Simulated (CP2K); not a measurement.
**BSiH2SCl (SMILES ClB1[SiH2]S1): PM6**

What is the energy difference between two shapes of BSiH2SCl at PM6? 

The calculation is run with CP2K 2026.2.

5 further runs of the same task are left out: 2 that didn't finish, 3 set aside as unsound or not needed.

### Step 1. The molecule

BSiH2SCl has 6 atoms, charge 0, and is taken as a singlet. SMILES: `ClB1[SiH2]S1`. The shape is that of a GFN2-xTB optimisation.

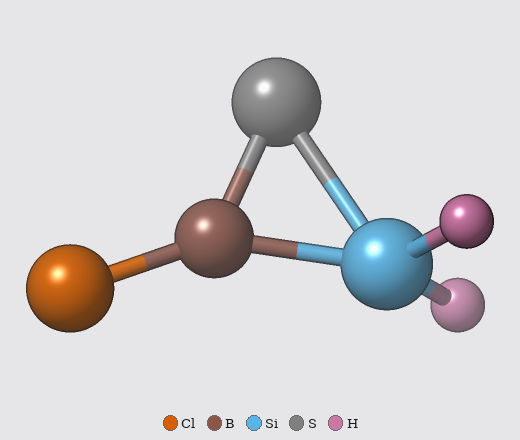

Viewed from a chosen angle; chlorine orange, boron brown, silicon blue, sulfur grey, hydrogen pink.

### Step 2. Energy and gradient at PM6

Input file molecule.inp:

```
&GLOBAL
  PROJECT_NAME molecule
  RUN_TYPE ENERGY_FORCE
  PRINT_LEVEL MEDIUM
&END GLOBAL
&FORCE_EVAL
  METHOD QS
  &DFT
    CHARGE 0
    MULTIPLICITY 1
    # Quickstep
    &QS
      METHOD PM6
      EPS_DEFAULT 1.0E-10
      &SE
        &COULOMB
          CUTOFF [angstrom] 50
          RC_RANGE [angstrom] 0
        &END COULOMB
        &EXCHANGE
          CUTOFF [angstrom] 50
          RC_RANGE [angstrom] 0
        &END EXCHANGE
      &END SE
    &END QS
    # isolated system
    &POISSON
      PERIODIC NONE
      POISSON_SOLVER ANALYTIC
    &END POISSON
    &SCF
      SCF_GUESS ATOMIC
      EPS_SCF 1.0E-07
      MAX_SCF 100
      &DIAGONALIZATION
        ALGORITHM STANDARD
      &END DIAGONALIZATION
      &MIXING
        METHOD DIRECT_P_MIXING
        ALPHA 0.4
      &END MIXING
    &END SCF
    &PRINT
      &MOMENTS
        PERIODIC F
        REFERENCE COM
        MAX_MOMENT 1
      &END MOMENTS
      &MO ON
        ENERGIES T
        OCCUPATION_NUMBERS T
        NDIGITS 6
        &EACH
          QS_SCF 0
        &END EACH
        ADD_LAST NUMERIC
      &END MO
      &HIRSHFELD OFF
      &END HIRSHFELD
    &END PRINT
  &END DFT
  # structure
  &SUBSYS
    # box in angstrom
    &CELL
      ABC [angstrom] 14.7 16.5 14
      PERIODIC NONE
    &END CELL
    &COORD
      Cl    -0.184130    -2.650570     0.676370
      B     -0.265850    -1.030920     0.154990
      Si     0.491940     0.726810     0.055690
      S     -1.446810    -0.087320    -0.767810
      H      1.258110     1.227290    -1.078600
      H      0.146750     1.814720     0.959370
    &END COORD
    &TOPOLOGY
      &CENTER_COORDINATES
      &END CENTER_COORDINATES
    &END TOPOLOGY
  &END SUBSYS
  # extra output
  &PRINT
    &FORCES ON
    &END FORCES
  &END PRINT
&END FORCE_EVAL
```

On the command line:

```bash
OMP_NUM_THREADS=1 cp2k.psmp -i molecule.inp -o molecule.out
```

The program printed:

```text
CP2K| version string:                                       CP2K version 2026.2
[...]
 GLOBAL| Method name                                                        CP2K
[...]
 GLOBAL| Run type                                                   ENERGY_FORCE
[...]
                             - Atoms:                                          6
[...]
                             - Spherical basis functions:                     33
[...]
 Number of electrons:                                                         22
[...]
     1 P_Mix/Diag. 0.40E+00    0.0     0.62424263       -18.1753622475 -1.82E+01
[...]
    25 DIIS/Diag.  0.81E-07    0.0     0.00000007       -21.4446742721 -1.21E-13
  *** SCF run converged in    25 steps ***
  Core-core repulsion energy [eV]:                            874.92337587855911
  Core Hamiltonian energy [eV]:                              -886.19239648719099
  Two-electron integral energy [eV]:                        -1144.54048537627796
  Electronic energy [eV]:                                   -1458.46263917532997
  Total energy [eV]:                                         -583.53926329677086
  Atomic reference energy [eV]:                               584.35122070097304
  Heat of formation [kcal/mol]:                                18.72418404058281
[...]
 SE_DIPOLE| Moment [Debye]         -2.93269102      -2.01463422      -1.01106763
 SE_DIPOLE| Derivative [a.u.]       0.00000000       0.00000000       0.00000000
 ENERGY| Total FORCE_EVAL ( QS ) energy [hartree]            -21.444674272094201
 FORCES| Atomic forces [hartree/bohr]
 FORCES|   Atom     x               y               z               |f|
 FORCES|      1 -5.32165363E-04 -1.13500888E-02  3.02314033E-03   1.17578524E-02
 FORCES|      2 -4.67181616E-03 -1.62010613E-02  2.13357102E-03   1.69956576E-02
 FORCES|      3 -1.98467055E-02  2.26966697E-02 -1.78824321E-02   3.50544135E-02
 FORCES|      4  7.01933330E-03  1.00244977E-03  3.55361734E-03   7.93121313E-03
 FORCES|      5  1.20950260E-02  1.15803943E-04 -1.09146986E-03   1.21447261E-02
 FORCES|      6  5.93632768E-03  3.73622670E-03  1.02635733E-02   1.24314244E-02
 FORCES| Sum     1.38777878E-16 -3.60822483E-16  2.08166817E-16
 FORCES| Total atomic force                                       4.39073556E-16
[...]
```

It took 0.28 s on 1 thread of Arm Neoverse V1, shared host.

### Step 3. The distorted shape at the same level

Input file molecule.inp:

```
&GLOBAL
 PROJECT molecule
 RUN_TYPE ENERGY_FORCE
 PRINT_LEVEL MEDIUM
&END GLOBAL
&FORCE_EVAL
 METHOD Quickstep
 &DFT
  &QS
   METHOD PM6
   EPS_DEFAULT 1.0E-10
   &SE
    &COULOMB
     CUTOFF [angstrom] 50
     RC_RANGE [angstrom] 0
    &END COULOMB
    &EXCHANGE
     CUTOFF [angstrom] 50
     RC_RANGE [angstrom] 0
    &END EXCHANGE
   &END SE
  &END QS
  &POISSON
   PERIODIC NONE
   POISSON_SOLVER ANALYTIC
  &END POISSON
  &SCF
   SCF_GUESS ATOMIC
   EPS_SCF 1.0E-07
   MAX_SCF 100
   &DIAGONALIZATION
    ALGORITHM STANDARD
   &END DIAGONALIZATION
   &MIXING
    METHOD DIRECT_P_MIXING
    ALPHA 0.4
   &END MIXING
  &END SCF
  &PRINT
   &MOMENTS
    PERIODIC F
    REFERENCE COM
    MAX_MOMENT 1
   &END MOMENTS
   &MO ON
    ENERGIES T
    OCCUPATION_NUMBERS T
    NDIGITS 6
    &EACH
     QS_SCF 0
    &END EACH
    ADD_LAST NUMERIC
   &END MO
   &HIRSHFELD OFF
   &END HIRSHFELD
  &END PRINT
 &END DFT
 &SUBSYS
  &CELL
   ABC 14.7 16.5 14
   PERIODIC NONE
  &END CELL
  &COORD
   Cl    -0.167082    -2.651088     0.653658
   B     -0.246824    -1.038143     0.144901
   Si     0.494885     0.747544     0.058990
   S     -1.440992    -0.078304    -0.759329
   H      1.237107     1.250627    -1.071473
   H      0.183721     1.830505     0.959667
  &END COORD
  &TOPOLOGY
   &CENTER_COORDINATES
   &END CENTER_COORDINATES
  &END TOPOLOGY
 &END SUBSYS
 &PRINT
  &FORCES ON
  &END FORCES
 &END PRINT
&END FORCE_EVAL
```

On the command line:

```bash
OMP_NUM_THREADS=1 cp2k.psmp -i molecule.inp > molecule.out 2>&1
```

The program printed:

```text
CP2K| version string:                                       CP2K version 2026.2
[...]
 GLOBAL| Method name                                                        CP2K
[...]
 GLOBAL| Run type                                                   ENERGY_FORCE
[...]
                             - Atoms:                                          6
[...]
                             - Spherical basis functions:                     33
[...]
 Number of electrons:                                                         22
[...]
     1 P_Mix/Diag. 0.40E+00    0.0     0.62474046       -18.1703734353 -1.82E+01
[...]
    25 DIIS/Diag.  0.93E-07    0.0     0.00000008       -21.4450994064 -1.42E-13
  *** SCF run converged in    25 steps ***
  Core-core repulsion energy [eV]:                            874.91331187928256
  Core Hamiltonian energy [eV]:                              -886.11467646790038
  Two-electron integral energy [eV]:                        -1144.69893440064993
  Electronic energy [eV]:                                   -1458.46414366822546
  Total energy [eV]:                                         -583.55083178894279
  Atomic reference energy [eV]:                               584.35122070097304
  Heat of formation [kcal/mol]:                                18.45740825237016
[...]
 SE_DIPOLE| Moment [Debye]         -2.93902908      -1.90085947      -1.08131603
 SE_DIPOLE| Derivative [a.u.]       0.00000000       0.00000000       0.00000000
 ENERGY| Total FORCE_EVAL ( QS ) energy [hartree]            -21.445099406377455
 FORCES| Atomic forces [hartree/bohr]
 FORCES|   Atom     x               y               z               |f|
 FORCES|      1 -9.59667865E-05 -1.55578081E-02  4.07241655E-03   1.60822628E-02
 FORCES|      2 -4.51180834E-03 -4.85328311E-03 -2.51175083E-04   6.63127894E-03
 FORCES|      3 -2.37034312E-02  1.28019615E-02 -1.73334041E-02   3.20341969E-02
 FORCES|      4  9.15417633E-03  1.33382185E-05  5.22664717E-03   1.05412031E-02
 FORCES|      5  1.46428402E-02  1.48949047E-03 -4.95286105E-03   1.55293974E-02
 FORCES|      6  4.51418987E-03  6.10630098E-03  1.32383765E-02   1.52616983E-02
 FORCES| Sum     1.38777878E-16 -1.38777878E-16 -4.16333634E-17
 FORCES| Total atomic force                                       2.00628851E-16
[...]
```

Wall time 0.28 s (1 thread of Arm Neoverse V1, shared host).

### Step 4. Outcome

At PM6:

| quantity | value |
| --- | --- |
| first shape: total energy | -21.44467 Eh |
| first shape: dipole moment | 3.70 D |
| first shape: HOMO energy | -8.51 eV |
| first shape: heat of formation at this unrelaxed shape | 18.7 kcal/mol |
| first shape: largest force on an atom | 1.803 eV/Å |
| distorted shape: total energy | -21.44510 Eh |
| distorted shape: dipole moment | 3.66 D |
| distorted shape: HOMO energy | -8.47 eV |
| distorted shape: heat of formation at this unrelaxed shape | 18.5 kcal/mol |
| distorted shape: largest force on an atom | 1.647 eV/Å |
| energy change with the atoms displaced | -0.012 eV |

**Reading.** With the atoms displaced the energy falls by 0.01 eV (1.1 kJ/mol). The first shape isn't relaxed at this level, so the change isn't measured from a minimum. The largest force (first shape) is 1.80 eV/Å: the shape isn't a stationary point for this species at this level.
